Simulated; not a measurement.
**C$_{3}$H$_{10}$OSi: molecular dynamics (part 1 of 3)**

System: C$_{3}$H$_{10}$OSi.
Method: RKS r2SCAN-D4/6-31G.

It belongs to a series of runs on one base structure; here: dynamics from the start.

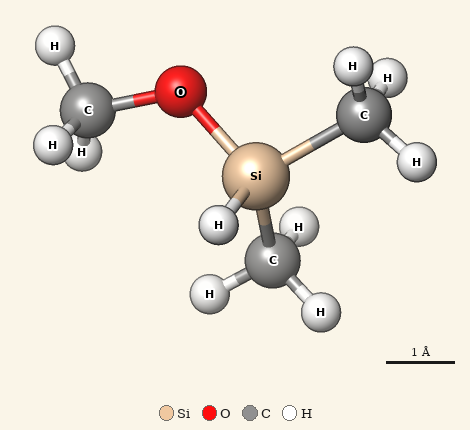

The structure as given in the input (ball-and-stick view, seen at a tilt).

Input
```yaml
crystal:
  periodic: [false, false, false]
  atoms:
    - { symbol: Si, position_ang: [0.001607, -0.023023, -0.083819] }
    - { symbol: O, position_ang: [0.036727, -0.277359, 1.640107] }
    - { symbol: C, position_ang: [-1.171675, -0.433761, 2.421178] }
    - { symbol: H, position_ang: [-1.789583, -1.265406, 2.049425] }
    - { symbol: H, position_ang: [-0.863972, -0.65136, 3.446656] }
    - { symbol: H, position_ang: [-1.775734, 0.485923, 2.418554] }
    - { symbol: C, position_ang: [1.821164, 0.013844, -0.598674] }
    - { symbol: H, position_ang: [2.317091, -0.925836, -0.334307] }
    - { symbol: H, position_ang: [1.921349, 0.170376, -1.679188] }
    - { symbol: H, position_ang: [2.338128, 0.829066, -0.079519] }
    - { symbol: C, position_ang: [-0.879965, 1.607384, -0.523752] }
    - { symbol: H, position_ang: [-1.923291, 1.614148, -0.188063] }
    - { symbol: H, position_ang: [-0.365247, 2.457046, -0.05983] }
    - { symbol: H, position_ang: [-0.874426, 1.754919, -1.6111] }
    - { symbol: H, position_ang: [-0.739972, -1.180061, -0.730368] }
basis:
  gaussian: { orbitals: "6-31G" }
hamiltonian:
  xc: r2scan
  dispersion: d4
md:
  timestep: 1.0
  n_steps: 87
  ensemble: nve
  temperature: 1500.0
  initial_velocities: maxwell_boltzmann
  seed: 289896
  masses: [{ species: H, mass: 10.0 }]
```

Launch command:
```bash
dft run input.yaml --threads 1 --pin off --max-ram 2048MiB --backend cpu --events-out ev --progress --plain --runs-dir out
```

What the program printed
```
Engine: dft, aarch64-unknown-linux-gnu
Functional definition: r2SCAN
  parameter k0 = 0.174
  parameter k1 = 0.065
  parameter a1 = 4.9479
  exchange = r2scan_x(k0 = k0, k1 = k1, a1 = a1)
  correlation = r2scan_c
995 factors; integrals over basis functions are off by at most 1.6e-4 eV
mean field evaluation 1: about -13181.7045 eV, gradient 7.1e1 eV
mean field evaluation 2: about -13167.2765 eV, gradient 1.1e2 eV
mean field evaluation 4: about -13193.2163 eV, gradient 3.9e0 eV
mean field evaluation 8: about -13193.2467 eV, gradient 9.0e-2 eV
mean field -13193.24673987 eV, -484.8428749863 hartree, gradient 3.6e-5 eV, S^2 0.000000; 0 other end points of the search recorded, 0 dependent functions left out
the calculation of the forces begins
reference -13193.24674888 eV, -484.8428753174 hartree; 25, 25 occupied and 44, 44 virtual orbitals, 995 factors
md step     0: t =     0.00 fs  T =  1500.0 K  F+E_penalty+E_count = -13193.32196574 eV  E_kin = 2.520570 eV  conserved = -13190.80139576 eV  (25 SCF iters)
these checks for a lower state are left out or cut short: starts, cluster_reference, orbital_swaps, neighbouring_geometries, increment
995 factors; integrals over basis functions are off by at most 1.6e-4 eV
mean field evaluation 16: about -13193.2070 eV, gradient 1.8e0 eV
mean field -13193.21311146 eV, -484.8416391652 hartree, gradient 1.1e-5 eV, S^2 0.000000; 0 other end points of the search recorded, 0 dependent functions left out
the calculation of the forces begins
reference -13193.21312046 eV, -484.8416394960 hartree; 25, 25 occupied and 44, 44 virtual orbitals, 995 factors
md step     1: t =     1.00 fs  T =  1480.2 K  F+E_penalty+E_count = -13193.28838200 eV  E_kin = 2.487238 eV  conserved = -13190.80114433 eV  (27 SCF iters)
[... from here on the SCF iterations and repeated set-up lines of each step are left out, up to the last step ...]
md step     2: t =     2.00 fs  T =  1423.7 K  F+E_penalty+E_count = -13193.19244507 eV  E_kin = 2.392273 eV  conserved = -13190.80017170 eV  (27 SCF iters)
md step     3: t =     3.00 fs  T =  1339.7 K  F+E_penalty+E_count = -13193.04994540 eV  E_kin = 2.251248 eV  conserved = -13190.79869739 eV  (28 SCF iters)
md step     4: t =     4.00 fs  T =  1242.2 K  F+E_penalty+E_count = -13192.88440158 eV  E_kin = 2.087303 eV  conserved = -13190.79709884 eV  (27 SCF iters)
md step     5: t =     5.00 fs  T =  1145.8 K  F+E_penalty+E_count = -13192.72118260 eV  E_kin = 1.925390 eV  conserved = -13190.79579269 eV  (28 SCF iters)
md step     6: t =     6.00 fs  T =  1062.8 K  F+E_penalty+E_count = -13192.58102955 eV  E_kin = 1.785936 eV  conserved = -13190.79509400 eV  (27 SCF iters)
md step     7: t =     7.00 fs  T =   999.8 K  F+E_penalty+E_count = -13192.47517030 eV  E_kin = 1.680067 eV  conserved = -13190.79510371 eV  (28 SCF iters)
md step     8: t =     8.00 fs  T =   956.9 K  F+E_penalty+E_count = -13192.40371164 eV  E_kin = 1.608020 eV  conserved = -13190.79569188 eV  (28 SCF iters)
md step     9: t =     9.00 fs  T =   928.9 K  F+E_penalty+E_count = -13192.35755293 eV  E_kin = 1.560962 eV  conserved = -13190.79659076 eV  (28 SCF iters)
md step    10: t =    10.00 fs  T =   907.5 K  F+E_penalty+E_count = -13192.32249708 eV  E_kin = 1.524983 eV  conserved = -13190.79751438 eV  (27 SCF iters)
md step    11: t =    11.00 fs  T =   884.0 K  F+E_penalty+E_count = -13192.28376725 eV  E_kin = 1.485532 eV  conserved = -13190.79823498 eV  (27 SCF iters)
md step    12: t =    12.00 fs  T =   851.7 K  F+E_penalty+E_count = -13192.22971314 eV  E_kin = 1.431111 eV  conserved = -13190.79860210 eV  (27 SCF iters)
md step    13: t =    13.00 fs  T =   806.8 K  F+E_penalty+E_count = -13192.15430246 eV  E_kin = 1.355764 eV  conserved = -13190.79853879 eV  (27 SCF iters)
md step    14: t =    14.00 fs  T =   750.0 K  F+E_penalty+E_count = -13192.05839243 eV  E_kin = 1.260352 eV  conserved = -13190.79804028 eV  (28 SCF iters)
md step    15: t =    15.00 fs  T =   685.9 K  F+E_penalty+E_count = -13191.94978944 eV  E_kin = 1.152609 eV  conserved = -13190.79718044 eV  (27 SCF iters)
md step    16: t =    16.00 fs  T =   622.4 K  F+E_penalty+E_count = -13191.84199481 eV  E_kin = 1.045869 eV  conserved = -13190.79612587 eV  (27 SCF iters)
md step    17: t =    17.00 fs  T =   569.1 K  F+E_penalty+E_count = -13191.75149040 eV  E_kin = 0.956362 eV  conserved = -13190.79512873 eV  (27 SCF iters)
md step    18: t =    18.00 fs  T =   535.2 K  F+E_penalty+E_count = -13191.69374352 eV  E_kin = 0.899269 eV  conserved = -13190.79447427 eV  (26 SCF iters)
md step    19: t =    19.00 fs  T =   526.3 K  F+E_penalty+E_count = -13191.67878772 eV  E_kin = 0.884404 eV  conserved = -13190.79438421 eV  (29 SCF iters)
md step    20: t =    20.00 fs  T =   543.3 K  F+E_penalty+E_count = -13191.70784725 eV  E_kin = 0.912927 eV  conserved = -13190.79492060 eV  (29 SCF iters)
md step    21: t =    21.00 fs  T =   581.1 K  F+E_penalty+E_count = -13191.77242454 eV  E_kin = 0.976473 eV  conserved = -13190.79595138 eV  (29 SCF iters)
md step    22: t =    22.00 fs  T =   630.3 K  F+E_penalty+E_count = -13191.85636285 eV  E_kin = 1.059164 eV  conserved = -13190.79719899 eV  (28 SCF iters)
md step    23: t =    23.00 fs  T =   679.5 K  F+E_penalty+E_count = -13191.94015280 eV  E_kin = 1.141813 eV  conserved = -13190.79834022 eV  (27 SCF iters)
md step    24: t =    24.00 fs  T =   718.2 K  F+E_penalty+E_count = -13192.00599719 eV  E_kin = 1.206904 eV  conserved = -13190.79909332 eV  (28 SCF iters)
md step    25: t =    25.00 fs  T =   739.7 K  F+E_penalty+E_count = -13192.04225728 eV  E_kin = 1.242986 eV  conserved = -13190.79927118 eV  (27 SCF iters)
md step    26: t =    26.00 fs  T =   742.4 K  F+E_penalty+E_count = -13192.04637608 eV  E_kin = 1.247556 eV  conserved = -13190.79882041 eV  (28 SCF iters)
md step    27: t =    27.00 fs  T =   730.7 K  F+E_penalty+E_count = -13192.02566691 eV  E_kin = 1.227820 eV  conserved = -13190.79784677 eV  (27 SCF iters)
md step    28: t =    28.00 fs  T =   713.5 K  F+E_penalty+E_count = -13191.99553088 eV  E_kin = 1.198904 eV  conserved = -13190.79662668 eV  (28 SCF iters)
md step    29: t =    29.00 fs  T =   701.9 K  F+E_penalty+E_count = -13191.97507882 eV  E_kin = 1.179536 eV  conserved = -13190.79554295 eV  (28 SCF iters)
md step    30: t =    30.00 fs  T =   705.9 K  F+E_penalty+E_count = -13191.98118616 eV  E_kin = 1.186235 eV  conserved = -13190.79495120 eV  (28 SCF iters)
md step    31: t =    31.00 fs  T =   730.8 K  F+E_penalty+E_count = -13192.02303738 eV  E_kin = 1.228005 eV  conserved = -13190.79503210 eV  (28 SCF iters)
md step    32: t =    32.00 fs  T =   775.8 K  F+E_penalty+E_count = -13192.09934593 eV  E_kin = 1.303621 eV  conserved = -13190.79572505 eV  (28 SCF iters)
md step    33: t =    33.00 fs  T =   834.6 K  F+E_penalty+E_count = -13192.19923442 eV  E_kin = 1.402452 eV  conserved = -13190.79678234 eV  (28 SCF iters)
md step    34: t =    34.00 fs  T =   897.5 K  F+E_penalty+E_count = -13192.30601230 eV  E_kin = 1.508121 eV  conserved = -13190.79789096 eV  (28 SCF iters)
md step    35: t =    35.00 fs  T =   954.1 K  F+E_penalty+E_count = -13192.40206201 eV  E_kin = 1.603285 eV  conserved = -13190.79877666 eV  (28 SCF iters)
md step    36: t =    36.00 fs  T =   996.2 K  F+E_penalty+E_count = -13192.47321125 eV  E_kin = 1.673953 eV  conserved = -13190.79925819 eV  (28 SCF iters)
md step    37: t =    37.00 fs  T =  1019.1 K  F+E_penalty+E_count = -13192.51168461 eV  E_kin = 1.712421 eV  conserved = -13190.79926340 eV  (27 SCF iters)
md step    38: t =    38.00 fs  T =  1022.7 K  F+E_penalty+E_count = -13192.51731020 eV  E_kin = 1.718482 eV  conserved = -13190.79882862 eV  (28 SCF iters)
md step    39: t =    39.00 fs  T =  1011.0 K  F+E_penalty+E_count = -13192.49695965 eV  E_kin = 1.698872 eV  conserved = -13190.79808793 eV  (28 SCF iters)
md step    40: t =    40.00 fs  T =   990.9 K  F+E_penalty+E_count = -13192.46241418 eV  E_kin = 1.665172 eV  conserved = -13190.79724259 eV  (28 SCF iters)
md step    41: t =    41.00 fs  T =   970.4 K  F+E_penalty+E_count = -13192.42716599 eV  E_kin = 1.630658 eV  conserved = -13190.79650767 eV  (28 SCF iters)
md step    42: t =    42.00 fs  T =   956.3 K  F+E_penalty+E_count = -13192.40299639 eV  E_kin = 1.606943 eV  conserved = -13190.79605327 eV  (28 SCF iters)
md step    43: t =    43.00 fs  T =   952.9 K  F+E_penalty+E_count = -13192.39727269 eV  E_kin = 1.601317 eV  conserved = -13190.79595526 eV  (28 SCF iters)
md step    44: t =    44.00 fs  T =   961.4 K  F+E_penalty+E_count = -13192.41168773 eV  E_kin = 1.615497 eV  conserved = -13190.79619027 eV  (28 SCF iters)
md step    45: t =    45.00 fs  T =   979.5 K  F+E_penalty+E_count = -13192.44254988 eV  E_kin = 1.645877 eV  conserved = -13190.79667293 eV  (27 SCF iters)
md step    46: t =    46.00 fs  T =  1002.6 K  F+E_penalty+E_count = -13192.48211197 eV  E_kin = 1.684813 eV  conserved = -13190.79729909 eV  (28 SCF iters)
md step    47: t =    47.00 fs  T =  1025.0 K  F+E_penalty+E_count = -13192.52027620 eV  E_kin = 1.722306 eV  conserved = -13190.79797017 eV  (28 SCF iters)
md step    48: t =    48.00 fs  T =  1040.1 K  F+E_penalty+E_count = -13192.54630449 eV  E_kin = 1.747721 eV  conserved = -13190.79858385 eV  (27 SCF iters)
md step    49: t =    49.00 fs  T =  1042.4 K  F+E_penalty+E_count = -13192.55058633 eV  E_kin = 1.751566 eV  conserved = -13190.79902041 eV  (28 SCF iters)
md step    50: t =    50.00 fs  T =  1028.0 K  F+E_penalty+E_count = -13192.52662066 eV  E_kin = 1.727478 eV  conserved = -13190.79914242 eV  (28 SCF iters)
md step    51: t =    51.00 fs  T =   996.4 K  F+E_penalty+E_count = -13192.47314487 eV  E_kin = 1.674317 eV  conserved = -13190.79882784 eV  (28 SCF iters)
md step    52: t =    52.00 fs  T =   950.9 K  F+E_penalty+E_count = -13192.39589254 eV  E_kin = 1.597857 eV  conserved = -13190.79803531 eV  (28 SCF iters)
md step    53: t =    53.00 fs  T =   899.3 K  F+E_penalty+E_count = -13192.30801979 eV  E_kin = 1.511145 eV  conserved = -13190.79687430 eV  (28 SCF iters)
md step    54: t =    54.00 fs  T =   852.5 K  F+E_penalty+E_count = -13192.22813678 eV  E_kin = 1.432482 eV  conserved = -13190.79565526 eV  (28 SCF iters)
md step    55: t =    55.00 fs  T =   821.6 K  F+E_penalty+E_count = -13192.17535988 eV  E_kin = 1.380528 eV  conserved = -13190.79483153 eV  (28 SCF iters)
md step    56: t =    56.00 fs  T =   813.8 K  F+E_penalty+E_count = -13192.16236378 eV  E_kin = 1.367555 eV  conserved = -13190.79480846 eV  (28 SCF iters)
md step    57: t =    57.00 fs  T =   829.4 K  F+E_penalty+E_count = -13192.18933029 eV  E_kin = 1.393624 eV  conserved = -13190.79570586 eV  (27 SCF iters)
md step    58: t =    58.00 fs  T =   859.9 K  F+E_penalty+E_count = -13192.24225221 eV  E_kin = 1.445000 eV  conserved = -13190.79725181 eV  (28 SCF iters)
md step    59: t =    59.00 fs  T =   891.6 K  F+E_penalty+E_count = -13192.29709284 eV  E_kin = 1.498186 eV  conserved = -13190.79890681 eV  (28 SCF iters)
md step    60: t =    60.00 fs  T =   909.3 K  F+E_penalty+E_count = -13192.32802425 eV  E_kin = 1.527915 eV  conserved = -13190.80010949 eV  (28 SCF iters)
md step    61: t =    61.00 fs  T =   902.0 K  F+E_penalty+E_count = -13192.31610424 eV  E_kin = 1.515625 eV  conserved = -13190.80047903 eV  (28 SCF iters)
md step    62: t =    62.00 fs  T =   866.1 K  F+E_penalty+E_count = -13192.25526902 eV  E_kin = 1.455364 eV  conserved = -13190.79990547 eV  (28 SCF iters)
md step    63: t =    63.00 fs  T =   806.7 K  F+E_penalty+E_count = -13192.15409223 eV  E_kin = 1.355520 eV  conserved = -13190.79857206 eV  (28 SCF iters)
md step    64: t =    64.00 fs  T =   735.6 K  F+E_penalty+E_count = -13192.03292475 eV  E_kin = 1.236005 eV  conserved = -13190.79692005 eV  (28 SCF iters)
md step    65: t =    65.00 fs  T =   667.4 K  F+E_penalty+E_count = -13191.91706741 eV  E_kin = 1.121556 eV  conserved = -13190.79551140 eV  (28 SCF iters)
md step    66: t =    66.00 fs  T =   615.0 K  F+E_penalty+E_count = -13191.82818399 eV  E_kin = 1.033395 eV  conserved = -13190.79478916 eV  (28 SCF iters)
md step    67: t =    67.00 fs  T =   584.8 K  F+E_penalty+E_count = -13191.77753209 eV  E_kin = 0.982661 eV  conserved = -13190.79487076 eV  (28 SCF iters)
md step    68: t =    68.00 fs  T =   576.4 K  F+E_penalty+E_count = -13191.76403902 eV  E_kin = 0.968505 eV  conserved = -13190.79553397 eV  (28 SCF iters)
md step    69: t =    69.00 fs  T =   583.8 K  F+E_penalty+E_count = -13191.77746284 eV  E_kin = 0.981064 eV  conserved = -13190.79639930 eV  (28 SCF iters)
md step    70: t =    70.00 fs  T =   599.2 K  F+E_penalty+E_count = -13191.80404719 eV  E_kin = 1.006900 eV  conserved = -13190.79714719 eV  (28 SCF iters)
md step    71: t =    71.00 fs  T =   615.3 K  F+E_penalty+E_count = -13191.83148765 eV  E_kin = 1.033863 eV  conserved = -13190.79762435 eV  (28 SCF iters)
md step    72: t =    72.00 fs  T =   627.1 K  F+E_penalty+E_count = -13191.85152011 eV  E_kin = 1.053695 eV  conserved = -13190.79782511 eV  (28 SCF iters)
md step    73: t =    73.00 fs  T =   632.3 K  F+E_penalty+E_count = -13191.86027196 eV  E_kin = 1.062457 eV  conserved = -13190.79781527 eV  (28 SCF iters)
md step    74: t =    74.00 fs  T =   630.7 K  F+E_penalty+E_count = -13191.85742957 eV  E_kin = 1.059762 eV  conserved = -13190.79766790 eV  (28 SCF iters)
md step    75: t =    75.00 fs  T =   623.5 K  F+E_penalty+E_count = -13191.84521182 eV  E_kin = 1.047790 eV  conserved = -13190.79742184 eV  (28 SCF iters)
md step    76: t =    76.00 fs  T =   613.4 K  F+E_penalty+E_count = -13191.82777109 eV  E_kin = 1.030698 eV  conserved = -13190.79707312 eV  (28 SCF iters)
md step    77: t =    77.00 fs  T =   603.8 K  F+E_penalty+E_count = -13191.81117429 eV  E_kin = 1.014580 eV  conserved = -13190.79659416 eV  (26 SCF iters)
md step    78: t =    78.00 fs  T =   599.7 K  F+E_penalty+E_count = -13191.80364506 eV  E_kin = 1.007658 eV  conserved = -13190.79598706 eV  (28 SCF iters)
md step    79: t =    79.00 fs  T =   607.0 K  F+E_penalty+E_count = -13191.81531335 eV  E_kin = 1.019971 eV  conserved = -13190.79534246 eV  (28 SCF iters)
md step    80: t =    80.00 fs  T =   631.8 K  F+E_penalty+E_count = -13191.85658754 eV  E_kin = 1.061711 eV  conserved = -13190.79487690 eV  (28 SCF iters)
md step    81: t =    81.00 fs  T =   678.3 K  F+E_penalty+E_count = -13191.93474985 eV  E_kin = 1.139883 eV  conserved = -13190.79486723 eV  (28 SCF iters)
md step    82: t =    82.00 fs  T =   746.4 K  F+E_penalty+E_count = -13192.04980069 eV  E_kin = 1.254307 eV  conserved = -13190.79549332 eV  (27 SCF iters)
md step    83: t =    83.00 fs  T =   830.3 K  F+E_penalty+E_count = -13192.19190995 eV  E_kin = 1.395232 eV  conserved = -13190.79667823 eV  (28 SCF iters)
md step    84: t =    84.00 fs  T =   919.2 K  F+E_penalty+E_count = -13192.34271180 eV  E_kin = 1.544636 eV  conserved = -13190.79807614 eV  (28 SCF iters)
md step    85: t =    85.00 fs  T =  1000.6 K  F+E_penalty+E_count = -13192.48058450 eV  E_kin = 1.681358 eV  conserved = -13190.79922693 eV  (28 SCF iters)
md step    86: t =    86.00 fs  T =  1064.0 K  F+E_penalty+E_count = -13192.58763961 eV  E_kin = 1.787870 eV  conserved = -13190.79976926 eV  (28 SCF iters)
these checks for a lower state are left out or cut short: starts, cluster_reference, orbital_swaps, neighbouring_geometries, increment
995 factors; integrals over basis functions are off by at most 1.8e-4 eV
mean field -13192.58138769 eV, -484.8184237448 hartree, gradient 1.5e-5 eV, S^2 0.000000; 0 other end points of the search recorded, 0 dependent functions left out
the calculation of the forces begins
reference -13192.58139664 eV, -484.8184240736 hartree; 25, 25 occupied and 44, 44 virtual orbitals, 995 factors
995 factors; integrals over basis functions are off by at most 1.8e-4 eV
mean field evaluation 704: about -13192.5814 eV, gradient 2.7e-2 eV
mean field -13192.58138769 eV, -484.8184237448 hartree, gradient 1.5e-5 eV, S^2 0.000000; 1 other end points of the search recorded, 0 dependent functions left out
the calculation of the forces begins
reference -13192.58139664 eV, -484.8184240736 hartree; 25, 25 occupied and 44, 44 virtual orbitals, 995 factors
md step    87: t =    87.00 fs  T =  1104.3 K  F+E_penalty+E_count = -13192.65526913 eV  E_kin = 1.855688 eV  conserved = -13190.79958108 eV  (27 SCF iters)
```

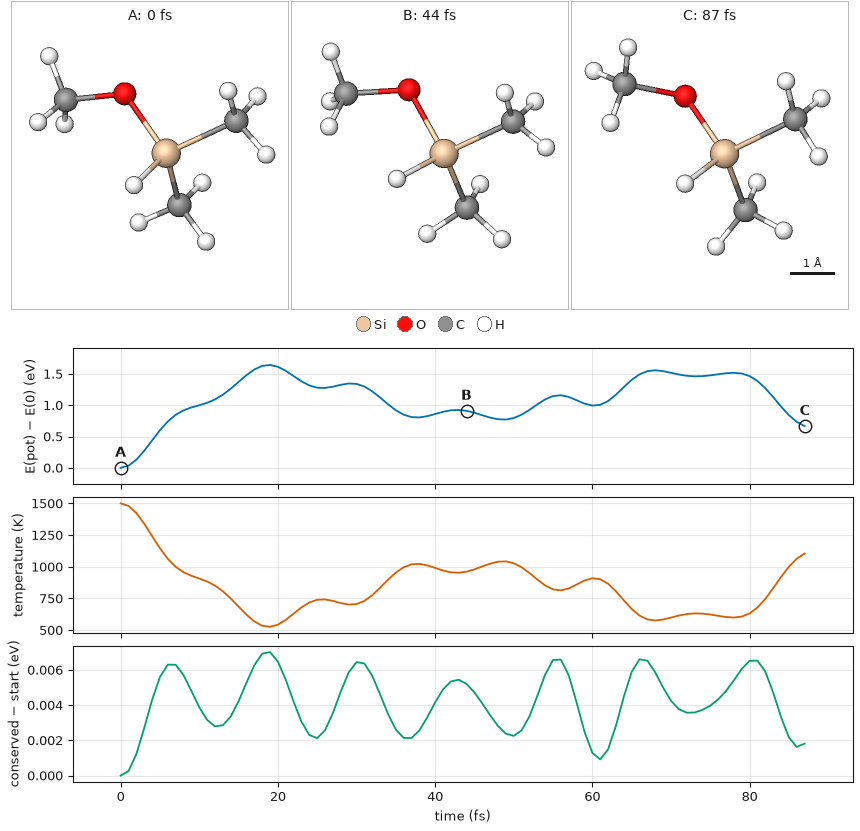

Frames of the molecular dynamics (ball-and-stick, seen at a tilt) above the curves, on which the letters mark them. The trajectory kept here has 88 frames over 87 fs. The temperature starts at 1500 K, ranges from 526 to 1500 K and averages 804 K over the second half. The potential energy ends 0.667 eV above its first value. The conserved quantity stays within 0.007 eV. After an unweighted best fit of the last frame on the first, the root-mean-square displacement is 0.61 Å, and H6 has moved furthest (1.22 Å).

The r2SCAN-D4/6-31G dynamics run behind this (15 atoms in its input) took 10 min (wall time) on one thread of Arm Neoverse V2, with a peak memory of 0.15 GiB. The host was shared with other jobs. The program was a development build.
